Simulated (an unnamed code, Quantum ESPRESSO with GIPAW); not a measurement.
# Telling kinds of silicon apart in Ca₄Si₁₁O₂₆ glass

The model of silicate glass has 41 atoms (Ca₄Si₁₁O₂₆). It was melted and quenched by classical molecular dynamics and then relaxed with PBE. Each point is one Si atom, with its shielding from a GIPAW calculation (PBE, Quantum ESPRESSO), turned into a shift against tetramethylsilane by a line through measured crystals, and the mean angle at its bridging oxygens. Qⁿ stands for a tetrahedron with n bridging oxygens.

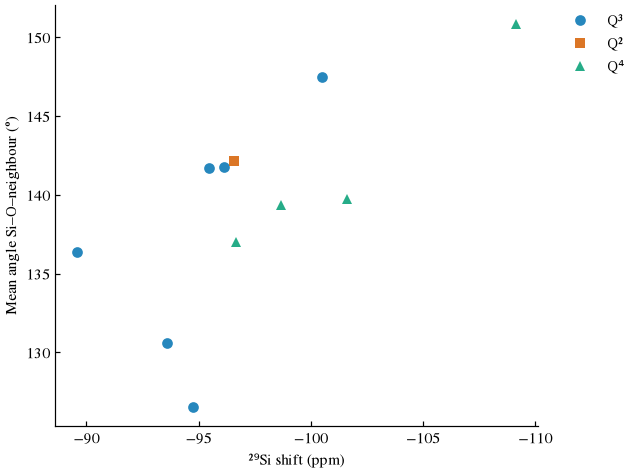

Q³ averages −95.0 ppm and Q⁴ −101.5 ppm. They overlap on this axis, so a line's position alone doesn't always tell them apart. Within each kind the shift falls as the angle opens, by 0.43 ppm a degree (correlation −0.71). The cell is small and was quenched fast, so it shows how the kinds of atom differ, not how many of each a real glass holds.

Wall times in the study that this comes from, which may hold more runs than are used here (PBE, Ca4Si11O26, 41 atoms), on shared hosts:

| program | run | k-mesh | cutoff | hardware | wall time |
| --- | --- | --- | --- | --- | --- |
| unnamed code | cell relaxation | 2×2×2 | 420 eV | 4 threads of Arm Neoverse V1 | 3.6 min |
| unnamed code | SCF and fields at the nuclei | 2×2×2 | 420 eV | 4 threads of Arm Neoverse V1 | 29 s |

Each time is that of one step. Some steps read the files of earlier runs, which need not all be listed here.

[This study's Quantum ESPRESSO runs used a patched development version (8.0dev).]
